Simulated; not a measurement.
# MoGe₂N₄ bilayer from above and from the side

MoGe₂N₄ bilayer; a = 2.986 Å in the plane. The picture shows the structure after relaxing cell and atoms with r²SCAN with D4 dispersion.

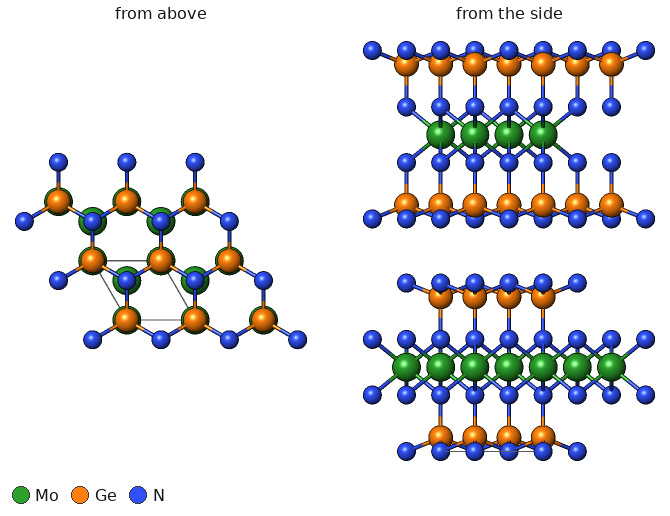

Two layers lie on one another. The gap between them, from the highest nuclei of one to the lowest of the next, measures 2.81 Å, and no bonds cross it. The closest atoms on its two sides are 3.29 Å apart. Each Mo has six N neighbours, 2.11 Å away, at the corners of a trigonal prism. Each Ge has four N neighbours, 1.83–1.86 Å away, at the corners of a tetrahedron. Seen from above, the lower neighbours of Mo hide right under the upper ones, as in any trigonal prism that stands upright.

Measured cost: 3.8 min on 4 threads of Arm Neoverse V1, shared host (cell relaxation, r2SCAN-D4, Ge2MoN4, 14 atoms, k-mesh 12×12×1, cutoff 500 eV).
